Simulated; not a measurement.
**Run report: HfN, single-point calculation**

The run: single-point calculation of HfN (F-43m, 2 atoms in the cell). Method and program: DFT, PBE, plane waves, PAW, Ueff = 5 eV on Hf d, no spin polarisation.

Figures and captions count atoms from 1; the log counts them from 0 in places.

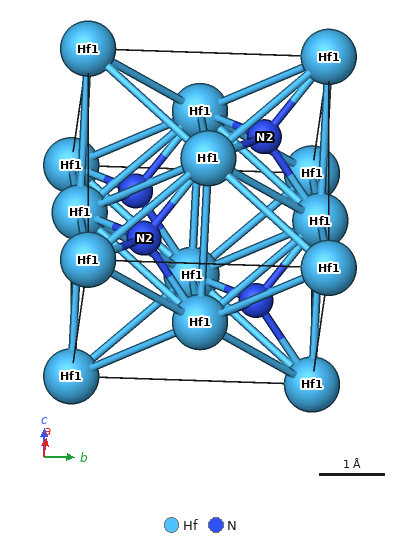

**Figure 1.** The structure (ball-and-stick view of the cell 4 times as large as that of the calculation, set on its symmetry axes, seen at an oblique angle; atoms are numbered from 1 in the order of the input). An atom can appear more than once, as a periodic image.

### Input
```yaml
crystal:
  lattice:
    - [0.0, 1.8835139047, 1.8835139047]
    - [1.8835139047, 0.0, 1.8835139047]
    - [1.8835139047, 1.8835139047, 0.0]
  atoms:
    - { symbol: Hf, position: [0.0, 0.0, 0.0] }
    - { symbol: "N", position: [0.25, 0.25, 0.25] }
kpoints:
  mp_grid: { grid: [14, 14, 14] }
scf:
  occupations: { method: fermi_dirac, width: 0.08 }
  initial_density: { chi_scale: 0.0 }
  algorithm: density_mixing
hamiltonian:
  xc: pbe
  pseudopotentials: { kind: paw }
  hubbard: { sites: [{ species: Hf, l: d, u_eff: 5.0 }], double_counting: fll }
output:
  forces: true
  stress: true
  eigenvalues: true
  populations: true
  write_density: true
  write_potential: true
  elf: true
  volumetric_format: npy
```

Machine: 1 thread of Arm Neoverse V1, 112 GiB of memory available, shared host.

Launch command:
```bash
dft run input.yaml --threads 1 --pin off --max-ram 2048MiB --backend cpu --events-out ev --progress --plain --runs-dir out
```

### Log
```
Hf: projections on atomic orbitals take those of the free atom [Kr 4d10] 4f14 5s2 5p6 5d2 6s2, of charge +0.00 (hamiltonian.pseudopotentials.projection_atoms); the dataset's partial waves leave at most 4.9e-5 of an orbital's norm unspanned inside its sphere
N: projections on atomic orbitals take those of the free atom [He] 2s2 2p3, of charge +0.00 (hamiltonian.pseudopotentials.projection_atoms); the dataset's partial waves leave at most 9.3e-9 of an orbital's norm unspanned inside its sphere
Engine: dft, aarch64-unknown-linux-gnu
Pseudopotentials: kind: paw
Pseudopotential: Hf, paw, valence charge 26, recommended cutoff 420 eV (normal), Hf.paw
Pseudopotential: N, paw, valence charge 5, recommended cutoff 420 eV (normal), N.paw
Functional definition: PBE
  parameter kappa = 0.804
  parameter beta = 0.06672455060314922
  exchange = pbe_x(kappa = kappa, mu = beta*pi^2/3)
  correlation = pbe_c(beta = beta)
Crystal: 2 atoms, lattice volume = 13.364 Å³
Basis set: ecut = 420 eV, 259 PW (Γ), exchange–correlation on 36×36×36 points (8 copies of the dense FFT grid, shifted against one another)
Bands: 20, of which v1, the nominal top of the filled ones, is band 16 counted from 1 (15 counted from 0)
Symmetry: 24 space group operations
Space group: F-43m (ITA 216), of the structure as read, at distance tolerance 2.4e-5 Å
k-points: 104 of 2744 (time reversal used)
Non-local potential: Hf, projectors of the file, l = 0: 3, l = 1: 2, l = 2: 2, l = 3: 3
Non-local potential: N, projectors of the file, l = 0: 2, l = 1: 2, l = 2: 1
PAW form: soft (Blöchl's): semilocal exchange-correlation on the pseudo side does not see the compensation charge
PAW one-centre angular grid: Hf, 590 points (default); XC on 64 Gauss nodes
PAW one-centre angular grid: N, 110 points (default); XC on 64 Gauss nodes
Initial density: superposition of atomic densities (chi_scale 0, normalization cell)
Initial wavefunctions: pseudopotential atomic-orbital guess
Functional: x = pbe(κ = 0.804, μ = 0.2195149727645171), c = pbe(β = 0.06672455060314922)
SCF iter   1: F=—  HF=-16087.609826 eV  |F-HF|=—  |Δ(HF+E_count)|=         —  Δρ=3.69e-1  dr2=1.47e1  ethr=3.10e-3  ⟨swp⟩=5.8  Hψ=11513  notcnv=0
preconditioner: auto → none  [metal: Δε(μ)=0.039 eV  Ē_g=23.085 eV  σ=0.080 eV  W_gap=0.12  n_scr=8 (ndim 8)  ℏωp=54.7 eV  f_vac=0.000  D(μ)=0.89/eV (n_scr^D=14)  sad-step TF]
SCF iter   2: F=—  HF=-16083.681368 eV  |F-HF|=—  |Δ(HF+E_count)|=    3.93e0  Δρ=1.26e-1  dr2=1.84e0  ethr=3.10e-3  ⟨swp⟩=3.8  Hψ=5400  notcnv=0  defer=9
SCF iter   3: F=—  HF=-16083.590825 eV  |F-HF|=—  |Δ(HF+E_count)|=   9.05e-2  Δρ=3.31e-2  dr2=5.69e-2  ethr=3.10e-3  ⟨swp⟩=3.0  Hψ=4783  notcnv=0  defer=11
SCF iter   4: F=—  HF=-16083.587992 eV  |F-HF|=—  |Δ(HF+E_count)|=   2.83e-3  Δρ=2.07e-2  dr2=3.41e-2  ethr=1.83e-4  ⟨swp⟩=4.3  Hψ=6428  notcnv=0  defer=12
SCF iter   5: F=—  HF=-16083.583961 eV  |F-HF|=—  |Δ(HF+E_count)|=   4.03e-3  Δρ=6.01e-3  dr2=2.32e-3  ethr=1.10e-4  ⟨swp⟩=2.2  Hψ=4222  notcnv=0  defer=9
SCF iter   6: F=—  HF=-16083.585385 eV  |F-HF|=—  |Δ(HF+E_count)|=   1.42e-3  Δρ=1.33e-3  dr2=1.08e-4  ethr=7.50e-6  ⟨swp⟩=3.3  Hψ=4421  notcnv=0  defer=9
SCF iter   7: F=—  HF=-16083.585496 eV  |F-HF|=—  |Δ(HF+E_count)|=   1.11e-4  Δρ=1.98e-4  dr2=2.40e-6  ethr=3.47e-7  ⟨swp⟩=3.2  Hψ=4221  notcnv=0  defer=9
SCF iter   8: F=—  HF=-16083.585498 eV  |F-HF|=—  |Δ(HF+E_count)|=   2.32e-6  Δρ=2.86e-5  dr2=6.12e-8  ethr=3.23e-10  ⟨swp⟩=16.0  Hψ=27345  notcnv=0
SCF iter   9: F=-16083.585498 eV  HF=-16083.585498 eV  |F-HF|=5.53e-10  |Δ(HF+E_count)|=   1.38e-8  Δρ=1.96e-6  dr2=1.66e-10  ethr=1.97e-10  ⟨swp⟩=9.6  Hψ=17513  notcnv=0
SCF 1 converged in 9 iterations: F = -16083.585498 eV  dr2 = 1.66e-10
  greatest PAW one-centre occupation: 0.997 electrons in one spin orbital (limit 2), on the Hf atom at site 0 (counted from 0), in its partial waves of l = 0
```

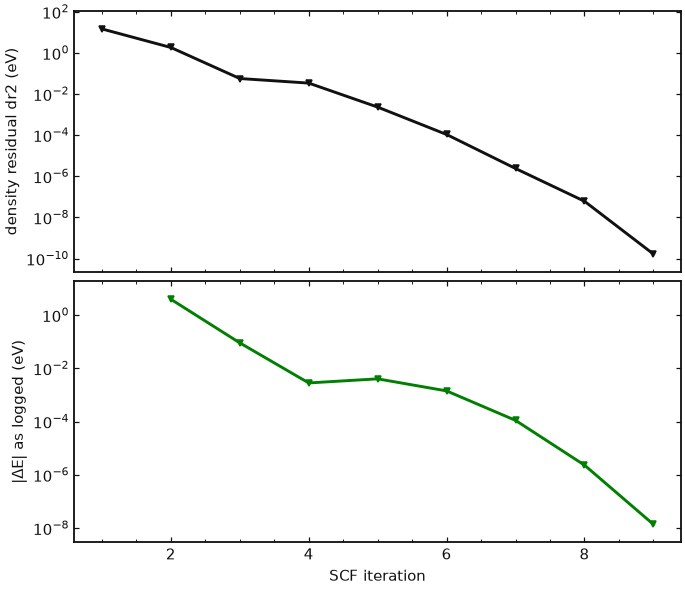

**Figure 2.** Convergence of the self-consistent field: density residual dr2 and size of the energy change against the SCF iteration. The residual falls at every step.

```
SCF converged after 9 iterations
Free energy (F): -16083.585498 eV
Harris-Foulkes:  -16083.585498 eV  (|F-HF|=5.53e-10)
Internal energy: -16083.567543 eV  (E = F + TS)
E sigma→0 (E₀):  -16083.576520 eV
Entropy (-TS):   -0.017955 eV (-8.978 meV/atom)
Fermi energy:    41.430681 eV
--- Per-component energies (eV) ---
  E_band       = 703.987469
  E_kinetic    = 650.835405
  E_local      = -3363.072805  (includes V_loc(G=0)·N_el)
  E_nonlocal   = -1177.661621
  E_hartree    = 1811.525170
  E_xc         = -385.825546
  E_vxc        = -376.200241  (∫ρ·V_xc dr)
  E_hubbard    = 5.721333  (on-site DFT+U / exact-exchange correction)
  E_vhub       = 2.006119  (the Hubbard potential's part of the band-sum identity)
  E_paw        = -7083.769875  (= ΣΔE_a)
  E_vpaw       = 1345.030728  (= ΣTr[D̂ρ^β])
  E_aug_tail   = 0.000123  (compensation charges beyond the density's cutoff)
  E_ewald      = -6541.319727
  E_smearing   = -0.017955  (= −TS)
  E_closure    = 0.000000  (closes the sum)
  Σ components = -16083.585498   (vs F -16083.585498, Δ=0.00e0)
--- Forces (eV/Å), atoms counted from 1 ---
  atom   1  Hf     0.00000000    -0.00000000     0.00000000
  atom   2  N     -0.00000000     0.00000000     0.00000000
  max |Σ_I F_I| component: 2.22e-16 eV/Å
--- Stress (GPa, compression-positive) ---
      709.286522      -0.000000      -0.000000
       -0.000000     709.286522       0.000000
       -0.000000      -0.000000     709.286522
  P = ⅓ Tr σ = 709.2865 GPa (7092.865 kbar)
--- Band table (eV; the first three rows and the last of 104) ---
  k-point 0: bands = ["-22.0456", "10.5367", "10.5367", "10.5367", "21.0225", "28.0341", "28.0341", "28.0341", "29.1301", "29.5899", "29.5899", "29.5899", "31.0256", "31.0256", "31.0256", "42.7969", "45.0243", "45.0243", "52.1121", "52.1121"]
  k-point 1: bands = ["-22.0110", "10.1165", "10.4907", "10.4907", "21.3885", "28.0668", "28.0768", "28.0768", "29.1782", "29.5572", "29.5572", "29.5906", "31.0183", "31.1498", "31.1498", "43.1250", "44.6843", "44.6843", "51.6866", "52.7731"]
  k-point 2: bands = ["-21.9103", "9.0809", "10.3653", "10.3653", "22.1874", "28.1963", "28.1963", "28.2299", "29.3116", "29.4899", "29.4899", "29.5925", "31.0852", "31.4665", "31.4665", "43.9453", "44.0592", "44.0592", "50.9563", "54.3817"]
  k-point 103: bands = ["-21.0496", "5.6748", "7.4289", "8.2455", "26.3196", "28.2868", "28.9731", "29.2716", "29.3258", "29.3779", "29.4139", "30.0031", "31.7072", "34.8601", "35.3681", "41.5990", "43.6473", "49.3255", "52.6906", "57.0429"]
Occupation matrices written to [file]
--- Löwdin populations: 2 sites ---
  site symbol       q [e]
     0     Hf     25.7733
     1      N      5.1458
  spilling = 0.002611 (of n_electrons = 31.000000)
```

### File populations.tsv
```
# site	symbol	l	j	q
# orbitals = lowdin
# n_electrons = 31.000000
# spilling = 0.002611
# projection_atom_Hf: [Kr 4d10] 4f14 5s2 5p6 5d2 6s2
# projection_atom_N: [He] 2s2 2p3
0	Hf	0_5S	-	1.860717
0	Hf	0_6S	-	0.430787
0	Hf	1_5P	-	5.822949
0	Hf	2_5D	-	3.773105
0	Hf	3_4F	-	13.885739
1	N	0_2S	-	1.145876
1	N	1_2P	-	3.999875
```

### File rho_z.tsv
```
# z_ang	rho[e/angstrom^3]
# format = dft-planar-average/11
# lattice	0.000000000	1.883513905	1.883513905
# lattice	1.883513905	0.000000000	1.883513905
# lattice	1.883513905	1.883513905	0.000000000
# sites	2
# site	72	0.000000000	0.000000000	0.000000000
# site	7	0.941756952	0.941756952	0.941756952
0.000000	4.826222e0
0.147983	4.695707e0
0.295966	4.150805e0
0.443948	3.383241e0
0.591931	2.608236e0
0.739914	1.967364e0
0.887897	1.489632e0
1.035880	1.136385e0
1.183863	8.713916e-1
1.331845	6.872300e-1
1.479828	5.920089e-1
1.627811	6.071594e-1
1.775794	7.818201e-1
1.923777	1.184185e0
2.071760	1.855476e0
2.219742	2.749591e0
2.367725	3.701390e0
2.515708	4.466121e0
```

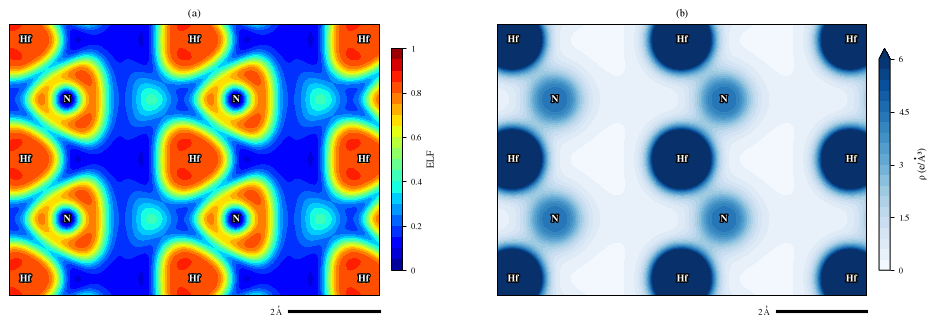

**Figure 3.** (a) electron localisation function; (b) valence electron density on the (101) plane of the conventional cell. The section cuts through Hf and N sites. Hf–N (1.63 Å): ρ is about 2.8 e/Å³ halfway, with its minimum of 2.3 e/Å³ about 0.9 Å from Hf; the ELF peaks at about 0.70 in the valence shell of N, 0.5 Å from its nucleus, and drops to about 0.35 between the two atoms. Hf–Hf (2.66 Å): ρ at the midpoint is about 0.69 e/Å³; the ELF is about 0.35 at the midpoint; no shared electron pair. Away from the nuclei the density in this plane falls to 0.19 e/Å³ at its lowest. The strong features right at Hf lie inside the PAW spheres (semicore, d or f shells) and say nothing about bonding. In a PAW calculation such maps are meaningful between the atoms, not at the nuclei.

### Summary

```csv
quantity,value
outcome,converged
space group (tolerance 0.01 Å),F-43m (216)
electrons treated,31
free energy,−16083.5855 eV
Fermi energy,41.431 eV
pressure,709.29 GPa
largest force (length of the vector),under 0.001 eV/Å
wall time,12 s
peak memory,0.32 GiB
```

### Remarks

Settings chosen away from the usual ones: scf.initial_density.chi_scale = 0.0, hamiltonian.hubbard = {"sites": [{"species": "Hf", "l": "d", "u_eff": 5.0}], "double_counting": "fll"}, scf.algorithm = "density_mixing". Spin–orbit coupling is left out, which matters for Hf. The cell holds an odd number of electrons but the run has no spin polarisation, so a band is left half filled. The cell is under a pressure of 709 GPa at this level, so it is not at its equilibrium volume.
